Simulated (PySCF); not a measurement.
Excited-state calculation, with input and output: C2H10Si4

C2H10Si4, computed with TDA revPBE/ANO-RCC-VDZP, vertical, gas phase, core orbitals frozen in the response (PySCF 2.14.0).

The geometry comes from this level: GFN2-xTB. It belongs to a series of runs on one base structure; here: revPBE/ANO-RCC-VDZP; 25 states, TDA; grid level 1.

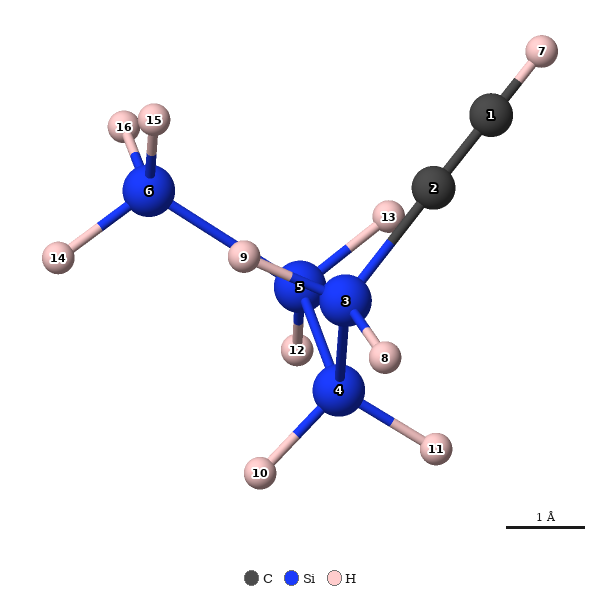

Fig. 1: The structure (ball-and-stick view, seen at a tilt; atoms are numbered from 1 in the order of the input).

## Input file
```
{"job": {"kind": "uv", "xc": "revPBE", "basis": "ANO-RCC-VDZP", "nstates": 25, "ntriplets": 2, "tda": true, "grid": 1}, "charge": 0, "multiplicity": 1}
C      3.151814     0.530349    -1.244955
C      2.567720     0.451161    -0.196915
Si     1.649212     0.300769     1.402885
Si    -0.004317    -1.305704     1.152929
Si    -1.377782    -0.977867    -0.693426
Si    -2.389118     1.098456    -0.800138
H      3.669668     0.603009    -2.158624
H      2.677218     0.047729     2.422220
H      1.097518     1.638692     1.668688
H     -0.817845    -1.312616     2.383166
H      0.607575    -2.644803     1.154255
H     -2.398365    -2.037243    -0.772875
H     -0.571697    -1.197538    -1.906114
H     -3.211706     1.354226     0.386611
H     -1.388531     2.167553    -0.854581
H     -3.268964     1.292771    -1.954537
```

The first line tells a small driver script what to run in PySCF; the rest is the geometry in Å.

Launch command:
```bash
OMP_NUM_THREADS=1 python <driver script> task.json out
```

## What the program printed
```
final grid: 60728 points
cycle   1  E = -1239.3428332123  dE =  1.168e-01  |g| = 4.317e-01  |ddm| = 5.074e+00
cycle   2  E = -1239.2869288831  dE =  5.590e-02  |g| = 6.018e-01  |ddm| = 1.090e+00
cycle   3  E = -1239.3964166531  dE = -1.095e-01  |g| = 1.254e-01  |ddm| = 8.030e-01
cycle   4  E = -1239.3979510961  dE = -1.534e-03  |g| = 1.028e-01  |ddm| = 1.969e-01
cycle   5  E = -1239.4007913760  dE = -2.840e-03  |g| = 1.731e-02  |ddm| = 1.121e-01
cycle   6  E = -1239.4009057761  dE = -1.144e-04  |g| = 3.650e-03  |ddm| = 2.634e-02
cycle   7  E = -1239.4009120099  dE = -6.234e-06  |g| = 7.221e-04  |ddm| = 6.633e-03
cycle   8  E = -1239.4009122480  dE = -2.381e-07  |g| = 1.247e-04  |ddm| = 1.280e-03
cycle   9  E = -1239.4009122549  dE = -6.898e-09  |g| = 3.052e-05  |ddm| = 2.295e-04
cycle  10  E = -1239.4009122553  dE = -3.552e-10  |g| = 1.257e-05  |ddm| = 5.517e-05
converged SCF energy = -1239.4009122553

Static polarisability (au): isotropic 133.077, principal 117.810 134.400 147.020

Singlet excitations
state   eV       nm        f      main configurations
  1   5.4601    227.1   0.00394   H->L+1 0.62, H->L 0.32
  2   5.4701    226.7   0.01451   H->L 0.62, H->L+1 0.31
  3   5.6164    220.8   0.00103   H-1->L+1 0.79, H-1->L 0.19
  4   5.6438    219.7   0.00374   H-1->L 0.68, H-1->L+1 0.20
  5   5.9452    208.5   0.00358   H->L+3 0.41, H-1->L+2 0.32, H->L+2 0.21
  6   6.0498    204.9   0.00137   H-1->L+2 0.62, H->L+3 0.22
  7   6.0675    204.3   0.01967   H->L+4 0.36, H->L+2 0.27, H-1->L+3 0.18
  8   6.0982    203.3   0.01305   H-2->L 0.68, H->L+4 0.16
  9   6.1606    201.3   0.02702   H->L+4 0.40, H-1->L+3 0.21, H->L+3 0.15
 10   6.2634    198.0   0.01603   H-2->L+2 0.43, H-2->L+1 0.41
 11   6.2956    196.9   0.00114   H-1->L+4 0.98
 12   6.3982    193.8   0.02026   H-1->L+3 0.22, H-1->L+5 0.21, H-3->L 0.09
 13   6.4210    193.1   0.01365   H->L+5 0.23, H-2->L+2 0.17, H-3->L 0.14
 14   6.4499    192.2   0.00800   H->L+5 0.65, H-1->L+5 0.10
 15   6.5294    189.9   0.00448   H->L+6 0.43, H-3->L+1 0.38
 16   6.5648    188.9   0.14603   H-3->L 0.32, H-2->L+1 0.14, H-2->L+4 0.09
 17   6.5736    188.6   0.00383   H-2->L+3 0.30, H-3->L+1 0.26, H->L+6 0.18
 18   6.6696    185.9   0.05357   H-2->L+3 0.38, H-2->L+1 0.15, H-2->L+2 0.09
 19   6.7185    184.5   0.00084   H-1->L+6 0.91
 20   6.7683    183.2   0.00437   H-3->L+2 0.33, H-4->L 0.23, H-4->L+1 0.16
 21   6.7806    182.9   0.00438   H-4->L 0.42, H-3->L+2 0.35, H-2->L+4 0.08
 22   6.8395    181.3   0.00474   H->L+7 0.48, H-4->L+1 0.27, H-2->L+4 0.09
 23   6.8545    180.9   0.05908   H-4->L+1 0.27, H->L+7 0.19, H-2->L+4 0.17
 24   6.9305    178.9   0.00417   H-3->L+3 0.69, H-2->L+4 0.08
 25   6.9707    177.9   0.11117   H-2->L+4 0.24, H->L+7 0.13, H-3->L+3 0.13

Triplet excitations (Tamm-Dancoff, eV): 4.8954 5.0901
```

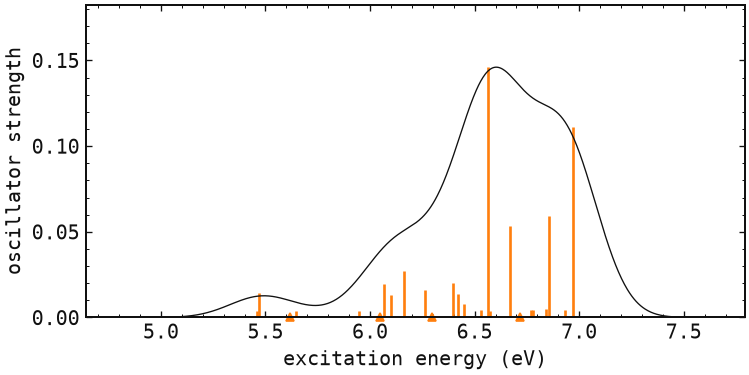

Fig. 2: Computed excitations as sticks (degenerate states added up, dark ones marked on the axis), with a Gaussian envelope of 0.35 eV full width at half maximum, scaled to the tallest. Of the 25 states the lowest lies at 5.46 eV (f = 0.004); the strongest line is at 6.56 eV, or 189 nm (f = 0.146).

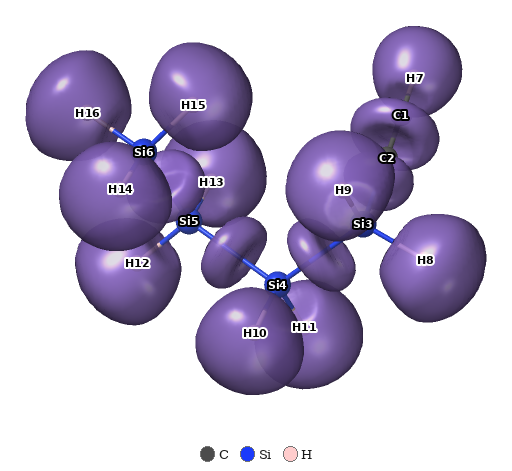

Fig. 3: Isosurface of the ELF at 0.8 (purple), seen face on. Core shells and regions of very low density are left out. Along the contacts the grid gives the following. C–C (1.20 Å): the ELF peaks at about 0.85 between the atoms; a double or triple bond. C–Si (1.85 Å): the ELF peaks at about 0.95 between the atoms, as expected for localised, shared-pair bonding.

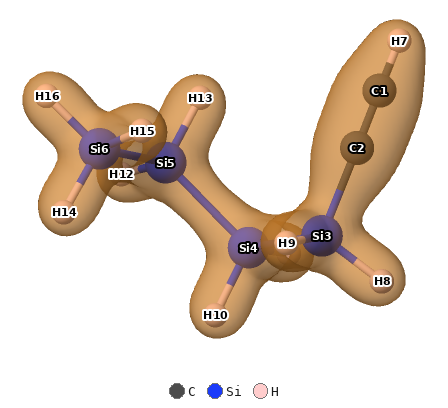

Fig. 4: Isosurface of the electron density at 0.4 e/Å³ (orange), seen at an oblique angle. At this value the surface is in one piece. On the grid the lowest density along these lines, outside the cores, is 2.8 e/Å³ (C–C, 1.20 Å), 0.74 e/Å³ (C–Si, 1.85 Å), 0.63 e/Å³ (Si–Si, 2.31 Å) and 2 e/Å³ (C–H, 1.05 Å).

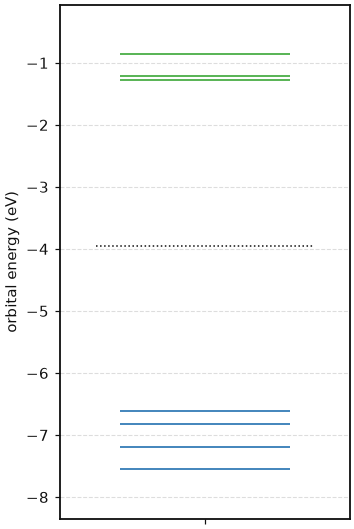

Fig. 5: Orbital energies near the frontier; the dotted line parts filled from empty levels, and levels within 0.02 eV of each other stand side by side. Highest filled −6.62 eV, lowest empty −1.28 eV, 5.34 eV apart.

## Key numbers

- outcome: converged
- total energy: −1239.400912 hartree
- HOMO: −6.62 eV
- LUMO: −1.28 eV
- dipole moment: 0.42 D
- mean polarisability: 133.08 a.u.
- lowest singlet excitation: 5.46 eV
- hardware: 1 CPU thread, shared host
- wall time: 69 s
- peak memory: 0.55 GiB

Settings chosen away from the usual ones: revPBE/ANO-RCC-VDZP; 25 states, TDA; grid level 1.

Hardware: one thread of Arm Neoverse V1. The machine was shared with other jobs.
